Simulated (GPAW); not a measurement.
# Ballistic transport through a Nb chain with one O atom in line, from relaxation to T(E)

How well does a Nb chain with one O atom in line conduct once its atoms have relaxed, and how much do cheaper levels lose?

Calculated with GPAW 26.7.0; GPAW LCAO, PAW setups; relaxation of the junction within the symmetry of its start, lead ends held, in the first sound run; inputs show where later runs differ.

**1. The starting structure**

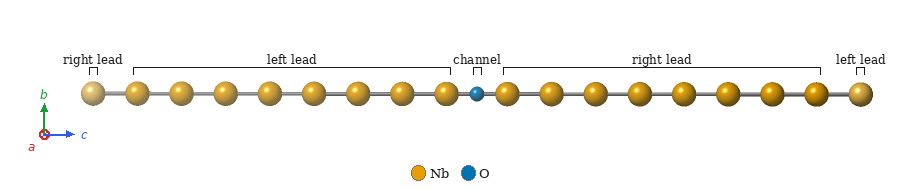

The starting structure, seen from the side, with the c axis across the page (niobium orange, oxygen blue). Some periodic images of atoms are drawn too.

The cell holds 17 atoms: 16 Nb and 1 O. Cell: a = 9.000 Å, b = 9.000 Å, c = 38.489 Å, α = 90.0°, β = 90.0°, γ = 90.0°. Regions: left lead, 8 atoms (8 Nb); channel, 1 atom (1 O); right lead, 8 atoms (8 Nb). Vacuum lies along a and b. The structure is stacked along c, and the current runs across the ab planes.

**2. Relaxing the atoms**

Transmission follows bond lengths closely, so the atoms between the held lead ends are relaxed first, within whatever symmetry the start has.

run.py

```python
import json
from ase import Atoms
from ase.constraints import FixAtoms
from ase.optimize import BFGS
from gpaw import GPAW, FermiDirac

device = Atoms(
    ['Nb', 'Nb', 'Nb', 'Nb', 'Nb', 'Nb', 'Nb', 'Nb', 'O', 'Nb', 'Nb', 'Nb', 'Nb', 'Nb', 'Nb', 'Nb', 'Nb'],
    positions=[
        [4.50000, 4.50000, 1.17500],
        [4.50000, 4.50000, 3.52500],
        [4.50000, 4.50000, 5.87500],
        [4.50000, 4.50000, 8.22500],
        [4.50000, 4.50000, 10.57500],
        [4.50000, 4.50000, 12.92500],
        [4.50000, 4.50000, 15.27500],
        [4.50000, 4.50000, 17.62500],
        [4.50000, 4.50000, 19.24440],
        [4.50000, 4.50000, 20.86380],
        [4.50000, 4.50000, 23.21380],
        [4.50000, 4.50000, 25.56380],
        [4.50000, 4.50000, 27.91380],
        [4.50000, 4.50000, 30.26380],
        [4.50000, 4.50000, 32.61380],
        [4.50000, 4.50000, 34.96380],
        [4.50000, 4.50000, 37.31380]],
    cell=[[9.0, 0.0, 0.0], [0.0, 9.0, 0.0], [0.0, 0.0, 38.4888]],
    pbc=True)

device.set_constraint(FixAtoms([0, 1, 2, 3, 4, 5, 6, 10, 11, 12, 13, 14, 15, 16]))
device.calc = GPAW(mode='lcao', basis='dzp', xc='PBE', h=0.18,
                   kpts={'size': (1, 1, 2), 'gamma': True},
                   symmetry={'tolerance': 1e-3, 'extra_ids': [1, 1, 1, 1, 1, 1, 1, 0, 0, 0, 1, 1, 1, 1, 1, 1, 1]},
                   occupations=FermiDirac(0.1), maxiter=250,
                   mixer=dict(beta=0.1, nmaxold=8, weight=100.0),
                   convergence=dict(density=0.0001), txt='relax.txt')
path = []
opt = BFGS(device, maxstep=0.15)
opt.attach(lambda: path.append((device.get_potential_energy(), device.positions.tolist(), device.get_forces().tolist())))
relaxed = bool(opt.run(fmax=0.05, steps=50))
json.dump(dict(relaxed=relaxed, path=path, positions=device.positions.tolist(), moments=device.get_magnetic_moments().tolist(),
               forces=device.get_forces(apply_constraint=False).tolist()), open('result.json', 'w'))
```

Launch:

```bash
$ OMP_NUM_THREADS=1 OPENBLAS_NUM_THREADS=1 python run.py
```

The log of the run:

```text
Step          Energy          fmax
BFGS:    0      -91.959695       14.772607
BFGS:    1      -94.965915        5.798394
BFGS:    2      -95.601664        0.768448
BFGS:    3      -95.612827        0.016062
```

Wall time 16 min (1 thread of Arm Neoverse V1, shared host); peak memory 2.1 GiB.

Step by step:

| step | energy less that of the first step (eV) | largest force (eV/Å) |
| --- | --- | --- |
| 1 | 0.0000 | 14.7726 |
| 2 | -3.0319 | 5.7984 |
| 3 | -3.6933 | 0.7684 |
| 4 | -3.7087 | 0.0161 |

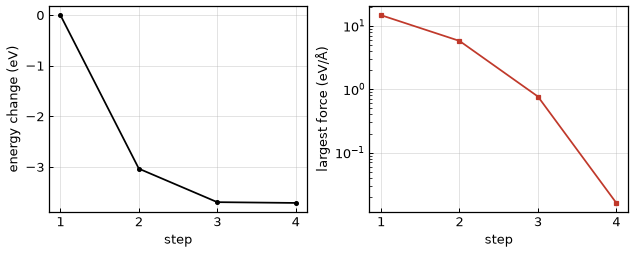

Energy and largest force along the relaxation.

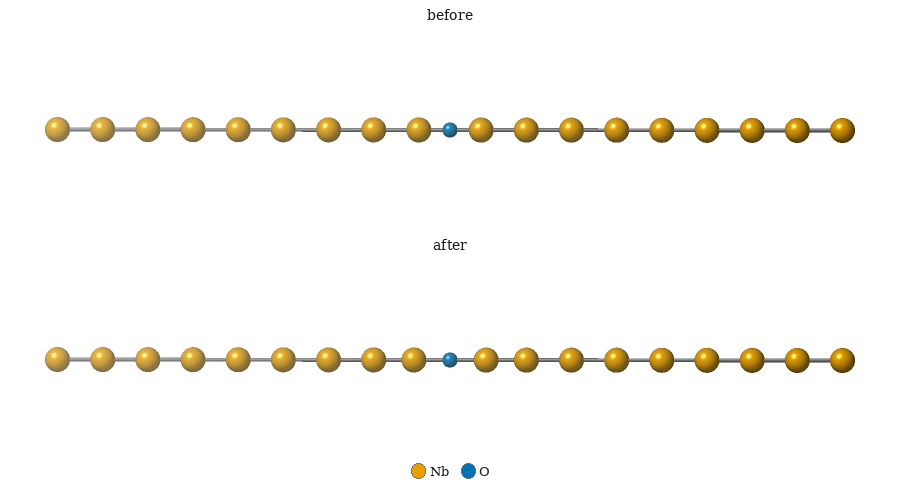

Before and after, at one scale.

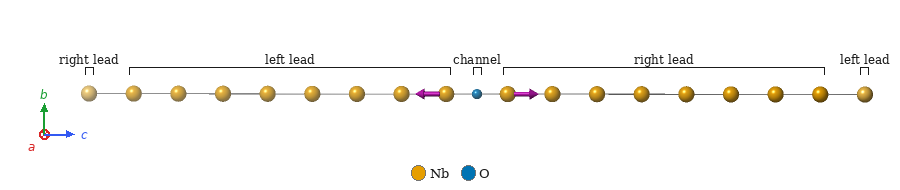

Displacements in the relaxation, exaggerated; the longest in the cell stands for 0.26 Å. Some periodic images of atoms are drawn too.

The atoms that moved most (Å):

| atom | dx | dy | dz | length |
| --- | --- | --- | --- | --- |
| Nb8 | 0.000 | 0.000 | -0.262 | 0.262 |
| Nb10 | 0.000 | 0.000 | 0.262 | 0.262 |

The relaxation lowered the energy of the cell by 3.71 eV (energies extrapolated to zero smearing; the optimiser's log prints free energies). The largest force left on a free atom is 0.016 eV/Å.

**3. Double-zeta polarised basis**

Localised orbitals split the wire into layers that couple to their neighbours alone, which is what the Green's function method needs; double zeta with polarisation is the usual level for numbers.

This step: GPAW LCAO, PAW setups; Landauer transmission from Green's functions with principal layers (ASE), zero bias (GPAW 26.7.0).

run.py

```python
import json
import numpy as np
from ase import Atoms
from ase.transport.calculators import TransportCalculator
from gpaw import GPAW, FermiDirac
from gpaw.lcao.tools import get_lcao_hamiltonian
from scipy.linalg import eigh

# The junction with lead layers at both ends, along the third cell vector
device = Atoms(
    ['Nb', 'Nb', 'Nb', 'Nb', 'Nb', 'Nb', 'Nb', 'Nb', 'O', 'Nb', 'Nb', 'Nb', 'Nb', 'Nb', 'Nb', 'Nb', 'Nb'],
    positions=[
        [4.50000, 4.50000, 1.17500],
        [4.50000, 4.50000, 3.52500],
        [4.50000, 4.50000, 5.87500],
        [4.50000, 4.50000, 8.22500],
        [4.50000, 4.50000, 10.57500],
        [4.50000, 4.50000, 12.92500],
        [4.50000, 4.50000, 15.27500],
        [4.50000, 4.50000, 17.36328],
        [4.50000, 4.50000, 19.24440],
        [4.50000, 4.50000, 21.12552],
        [4.50000, 4.50000, 23.21380],
        [4.50000, 4.50000, 25.56380],
        [4.50000, 4.50000, 27.91380],
        [4.50000, 4.50000, 30.26380],
        [4.50000, 4.50000, 32.61380],
        [4.50000, 4.50000, 34.96380],
        [4.50000, 4.50000, 37.31380]],
    cell=[[9.0, 0.0, 0.0], [0.0, 9.0, 0.0], [0.0, 0.0, 38.4888]],
    pbc=True)

# One principal layer of the lead: the first 5 atoms of the device
lead = Atoms(
    ['Nb', 'Nb', 'Nb', 'Nb', 'Nb'],
    positions=[
        [4.50000, 4.50000, 1.17500],
        [4.50000, 4.50000, 3.52500],
        [4.50000, 4.50000, 5.87500],
        [4.50000, 4.50000, 8.22500],
        [4.50000, 4.50000, 10.57500]],
    cell=[[9.0, 0.0, 0.0], [0.0, 9.0, 0.0], [0.0, 0.0, 11.75]],
    pbc=True)

settings = dict(mode='lcao', basis='dzp', xc='PBE', h=0.18,
                occupations=FermiDirac(0.1), maxiter=250,
                mixer=dict(beta=0.1, nmaxold=8, weight=100.0),
                convergence=dict(density=0.0001))
energies = np.arange(-2, 2 + 1e-9, 0.025)
eta = 0.0001
n1, n2 = 1, 1
# k and -k transmit alike, so half of the mesh across the current serves
mesh = [(i, j) for i in range(n1) for j in range(n2) if (i, j) <= (-i % n1, -j % n2)]
weights = np.array([1 if (i, j) == (-i % n1, -j % n2) else 2 for i, j in mesh]) / (n1 * n2)

# [... helper functions left out ...]
fermi_lead = ground_state(lead, (1, 1, 10), 'lead.txt')
fermi_device = ground_state(device, (1, 1, 2), 'device.txt')
# [... loop over the mesh left out, but for ...]
        # Shift the lead onto the potential of the device's first layer
        shift = ((H[:, 0, 0] - H0[:, 0, 0]) / S0[0, 0]).real.mean()
# [...]
kT = 8.617333e-5 * 300
bias = [0.1, 0.2, 0.5, 1.0, 1.5, 2.0]
# [... integrals and printing left out ...]
```

The log of the run:

```text
basis functions: device 477, principal layer 145
Fermi level: lead -2.3978 eV, device -2.3994 eV; lead shifted by -0.0016 eV
largest coupling past the next layer 3.09e-07 eV, largest misfit of the first layer 0.086 eV
  E-E_F (eV)   T (one spin)  [channel counts left out]
    -2.000    1.6409e+00
    -1.975    1.6242e+00
    -1.950    1.6095e+00
    -1.925    1.5967e+00
    -1.900    1.5856e+00
    -1.875    1.5762e+00
    -1.850    1.5683e+00
    -1.825    1.5620e+00
    -1.800    1.5572e+00
    -1.775    1.5542e+00
    -1.750    1.5531e+00
    -1.725    1.5545e+00
    -1.700    1.5588e+00
    -1.675    1.5670e+00
    -1.650    1.5802e+00
    -1.625    1.6000e+00
[...]
1.825    4.5379e-01
     1.850    4.6316e-01
     1.875    4.7345e-01
     1.900    4.8550e-01
     1.925    4.9809e-01
     1.950    5.1122e-01
     1.975    5.2491e-01
     2.000    5.3915e-01
conductance at 300 K: 0.80754 G0 a cell; thermopower 5.839 uV/K
current from the zero-bias T(E) at 0.1 V: 6.2518 uA
current from the zero-bias T(E) at 0.2 V: 12.476 uA
current from the zero-bias T(E) at 0.5 V: 30.904 uA
current from the zero-bias T(E) at 1.0 V: 59.223 uA
current from the zero-bias T(E) at 1.5 V: 84.996 uA
current from the zero-bias T(E) at 2.0 V: 111.88 uA
```

It took 7.5 min on 1 thread; peak memory 2.3 GiB.

This step gave:

```
conductance                                    : 0.8075 G₀
thermopower                                    : 5.839 μV/K
largest coupling past the next principal layer : 3.09e-7 eV
largest misfit of the first principal layer    : 0.08564 eV
shift that aligns the lead                     : -0.001631 eV
basis functions of the junction                : 477
basis functions of a principal layer           : 145
transmission at the Fermi level (one spin)     : 0.8095
```

One spin. Transmission, zone mean against energy, zero at the Fermi level:

| energy (eV) | transmission, zone mean |
| --- | --- |
| -2.000 | 1.64 |
| -1.800 | 1.56 |
| -1.600 | 1.63 |
| -1.475 | 1.86 |
| -1.400 | 1.75 |
| -1.200 | 1.20 |
| -1.000 | 0.989 |
| -0.800 | 0.852 |
| -0.600 | 0.816 |
| -0.400 | 0.818 |
| -0.350 | 0.970 |
| -0.200 | 0.908 |
| 0.000 | 0.810 |
| 0.200 | 0.670 |
| 0.400 | 0.570 |
| 0.600 | 0.510 |
| 0.800 | 0.487 |
| 1.000 | 0.492 |
| 1.200 | 0.508 |
| 1.400 | 0.532 |
| 1.600 | 0.625 |
| 1.675 | 0.885 |
| 1.800 | 0.444 |
| 2.000 | 0.539 |

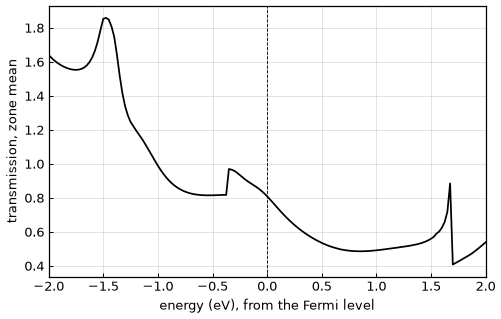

Transmission, zone mean against energy.

Not self-consistent under bias; the bias window is split evenly. Current through one cell, from the zero-bias transmission against bias:

| bias (V) | current through one cell, from the zero-bias transmission (μA) |
| --- | --- |
| 0.100 | 6.25 |
| 0.200 | 12.5 |
| 0.500 | 30.9 |
| 1.000 | 59.2 |
| 1.500 | 85.0 |
| 2.000 | 112 |

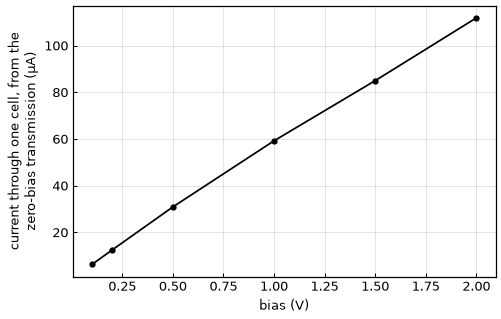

Current through one cell, from the zero-bias transmission, plotted against bias.

The transmission of the three most open eigenchannels by energy, zero at the Fermi level:

| energy (eV) | channel 1 | channel 2 | channel 3 |
| --- | --- | --- | --- |
| -2.000 | 0.681 | 0.681 | 0.280 |
| -1.500 | 0.967 | 0.443 | 0.443 |
| -1.000 | 0.463 | 0.256 | 0.256 |
| -0.500 | 0.314 | 0.239 | 0.239 |
| 0.000 | 0.268 | 0.215 | 0.215 |
| 0.500 | 0.205 | 0.135 | 0.135 |
| 1.000 | 0.195 | 0.111 | 0.111 |
| 1.500 | 0.210 | 0.136 | 0.104 |
| 2.000 | 0.294 | 0.245 | 3.1e-6 |

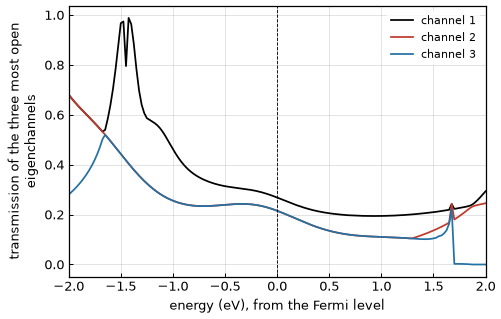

Transmission of the three most open eigenchannels against energy.

Couplings past the next layer reach 3.1e-7 eV, small enough to drop; the matrix elements of the cell's first layer differ from the bulk lead's by up to 0.086 eV. That layer keeps its own values in the calculation, and only beyond it is the lead taken as perfect. The Fermi levels of lead and junction count from different zeros of potential, one for each periodic cell; with both set to zero, the small remaining shift is what aligns them. By hand: G = 0.8075 × 77.48 μS = 62.6 μS, a resistance of 16.0 kΩ; at 0.1 V a linear junction would pass 6.26 μA, and the integral over the bias window gives 6.25 μA. Mott's formula, S = -(π²/3)(k_B²T/e) d ln T/dE, has the prefactor 7.33 μV/K·eV at 300 K; T = 0.8257 at -0.025 eV and 0.7922 at 0.025 eV give a slope of -0.827 per eV and S = 6.06 μV/K, beside 5.84 μV/K from the thermal integral, which interpolates the same grid.

**4. GPAW, szp: basis = "szp(dzp)"**

The second zeta is dropped, the polarisation orbitals stay.

run.py, as its differences from that of step 3:

```diff
@@ -44,3 +44,3 @@
 
-settings = dict(mode='lcao', basis='dzp', xc='PBE', h=0.18,
+settings = dict(mode='lcao', basis='szp(dzp)', xc='PBE', h=0.18,
                 occupations=FermiDirac(0.1), maxiter=250,
```

The log of the run:

```text
basis functions: device 265, principal layer 80
Fermi level: lead -2.5969 eV, device -2.6501 eV; lead shifted by 0.0004 eV
largest coupling past the next layer 3.02e-07 eV, largest misfit of the first layer 0.073 eV
  E-E_F (eV)   T (one spin)  [channel counts left out]
    -2.000    1.9526e+00
    -1.975    1.9310e+00
    -1.950    1.9107e+00
    -1.925    1.8918e+00
    -1.900    1.8741e+00
    -1.875    1.8577e+00
    -1.850    1.8424e+00
    -1.825    1.8283e+00
    -1.800    1.8150e+00
    -1.775    1.8025e+00
    -1.750    1.7907e+00
    -1.725    1.7795e+00
    -1.700    1.7689e+00
    -1.675    1.7588e+00
    -1.650    1.7493e+00
    -1.625    1.7406e+00
[...]
1.825    7.4202e-01
     1.850    7.9011e-01
     1.875    8.7271e-01
     1.900    1.0962e+00
     1.925    3.6021e-01
     1.950    3.6659e-01
     1.975    3.7352e-01
     2.000    3.8075e-01
conductance at 300 K: 0.93791 G0 a cell; thermopower 5.696 uV/K
current from the zero-bias T(E) at 0.1 V: 7.2624 uA
current from the zero-bias T(E) at 0.2 V: 14.5 uA
current from the zero-bias T(E) at 0.5 V: 36.011 uA
current from the zero-bias T(E) at 1.0 V: 69.654 uA
current from the zero-bias T(E) at 1.5 V: 101.26 uA
current from the zero-bias T(E) at 2.0 V: 135.51 uA
```

Wall time 4.5 min (1 thread); peak memory 2.2 GiB.

Numbers from this step:

```yaml
conductance: 0.9379 G₀
thermopower: 5.696 μV/K
largest_coupling_past_the_next_principal_layer: 3.02e-7 eV
largest_misfit_of_the_first_principal_layer: 0.07333 eV
shift_that_aligns_the_lead: 3.58e-4 eV
basis_functions_of_the_junction: 265
basis_functions_of_a_principal_layer: 80
transmission_at_the_fermi_level_one_spin: 0.9397
```

One spin. Table of transmission, zone mean by energy, zero at the Fermi level:

| energy (eV) | transmission, zone mean |
| --- | --- |
| -2.000 | 1.95 |
| -1.800 | 1.81 |
| -1.600 | 1.73 |
| -1.400 | 1.77 |
| -1.300 | 2.03 |
| -1.200 | 1.73 |
| -1.000 | 1.36 |
| -0.800 | 1.15 |
| -0.600 | 1.03 |
| -0.400 | 0.981 |
| -0.350 | 1.22 |
| -0.200 | 1.06 |
| 0.000 | 0.940 |
| 0.200 | 0.783 |
| 0.400 | 0.661 |
| 0.600 | 0.583 |
| 0.800 | 0.546 |
| 1.000 | 0.540 |
| 1.200 | 0.550 |
| 1.400 | 0.564 |
| 1.600 | 0.595 |
| 1.800 | 0.710 |
| 1.900 | 1.10 |
| 2.000 | 0.381 |

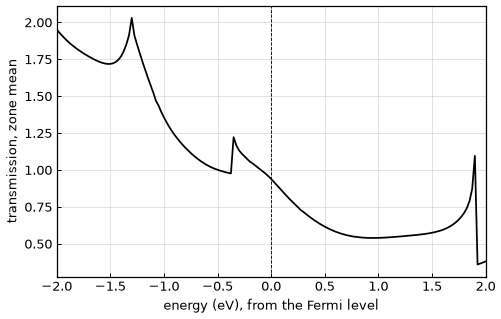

Transmission, zone mean against energy.

Not self-consistent under bias; the bias window is split evenly. Current through one cell, from the zero-bias transmission against bias:

| bias (V) | current through one cell, from the zero-bias transmission (μA) |
| --- | --- |
| 0.100 | 7.26 |
| 0.200 | 14.5 |
| 0.500 | 36.0 |
| 1.000 | 69.7 |
| 1.500 | 101 |
| 2.000 | 136 |

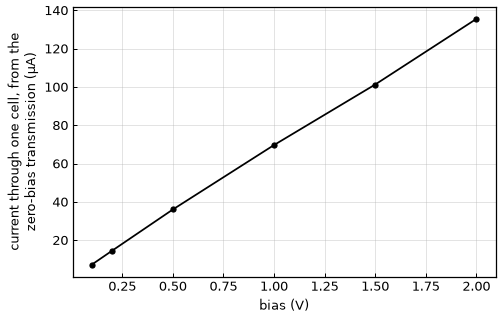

Current through one cell, from the zero-bias transmission, plotted against bias.

The transmission of the three most open eigenchannels by energy, zero at the Fermi level:

| energy (eV) | channel 1 | channel 2 | channel 3 |
| --- | --- | --- | --- |
| -2.000 | 0.848 | 0.848 | 0.256 |
| -1.500 | 0.596 | 0.596 | 0.527 |
| -1.000 | 0.619 | 0.364 | 0.364 |
| -0.500 | 0.328 | 0.327 | 0.327 |
| 0.000 | 0.280 | 0.280 | 0.277 |
| 0.500 | 0.202 | 0.185 | 0.185 |
| 1.000 | 0.184 | 0.153 | 0.153 |
| 1.500 | 0.204 | 0.145 | 0.145 |
| 2.000 | 0.251 | 0.129 | 2.8e-6 |

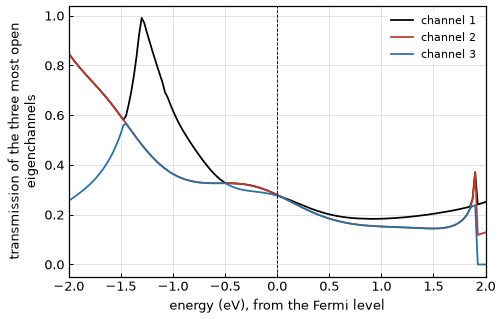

Transmission of the three most open eigenchannels against energy.

The conductance, 0.938 G₀, lies 16 % above that of the dzp run.

**5. GPAW, sz: basis = "sz(dzp)"**

One function for each valence shell of the setup, as for a first survey of a large system.

run.py, as its differences from that of step 4:

```diff
@@ -44,3 +44,3 @@
 
-settings = dict(mode='lcao', basis='szp(dzp)', xc='PBE', h=0.18,
+settings = dict(mode='lcao', basis='sz(dzp)', xc='PBE', h=0.18,
                 occupations=FermiDirac(0.1), maxiter=250,
```

The log of the run:

```text
basis functions: device 212, principal layer 65
Fermi level: lead -2.6645 eV, device -2.7246 eV; lead shifted by -0.0018 eV
largest coupling past the next layer 2.94e-07 eV, largest misfit of the first layer 0.052 eV
  E-E_F (eV)   T (one spin)  [channel counts left out]
    -2.000    1.9746e+00
    -1.975    1.9538e+00
    -1.950    1.9339e+00
[...]
1.975    8.2629e-01
     2.000    8.9124e-01
conductance at 300 K: 0.97383 G0 a cell; thermopower 5.11 uV/K
current from the zero-bias T(E) at 0.1 V: 7.5408 uA
current from the zero-bias T(E) at 0.2 V: 15.057 uA
current from the zero-bias T(E) at 0.5 V: 37.388 uA
current from the zero-bias T(E) at 1.0 V: 72.441 uA
current from the zero-bias T(E) at 1.5 V: 105.45 uA
current from the zero-bias T(E) at 2.0 V: 140.78 uA
```

Wall time 3.3 min (1 thread); peak memory 2.1 GiB.

This step gave:

- conductance: 0.9738 G₀
- largest coupling past the next principal layer: 2.94e-7 eV
- largest misfit of the first principal layer: 0.05180 eV
- shift that aligns the lead: -0.001832 eV
- basis functions of the junction: 212
- basis functions of a principal layer: 65
- transmission at the Fermi level (one spin): 0.9756

One spin. Transmission, zone mean against energy, zero at the Fermi level:

| energy (eV) | transmission, zone mean |
| --- | --- |
| -2.000 | 1.97 |
| -1.800 | 1.84 |
| -1.600 | 1.74 |
| -1.400 | 1.72 |
| -1.275 | 1.94 |
| -1.200 | 1.74 |
| -1.000 | 1.39 |
| -0.800 | 1.19 |
| -0.600 | 1.08 |
| -0.400 | 1.02 |
| -0.350 | 1.24 |
| -0.200 | 1.09 |
| 0.000 | 0.976 |
| 0.200 | 0.826 |
| 0.400 | 0.700 |
| 0.600 | 0.614 |
| 0.800 | 0.571 |
| 1.000 | 0.561 |
| 1.200 | 0.570 |
| 1.400 | 0.585 |
| 1.600 | 0.607 |
| 1.800 | 0.657 |
| 2.000 | 0.891 |

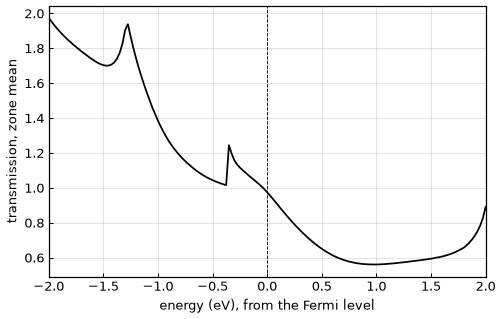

Transmission, zone mean against energy.

The conductance, 0.974 G₀, lies 21 % above that of the dzp run.

[end of part 1 of 2]

[Logs are printed without paths, hosts, clocks, repeated set-up lines and the standing remarks that a program may print on its own settings, such as how far it seeks lower states.]

[Hosts, paths, dates, database ids (printed as entryN), source tags and the programs' standing remarks are cut or masked in the printed files.]
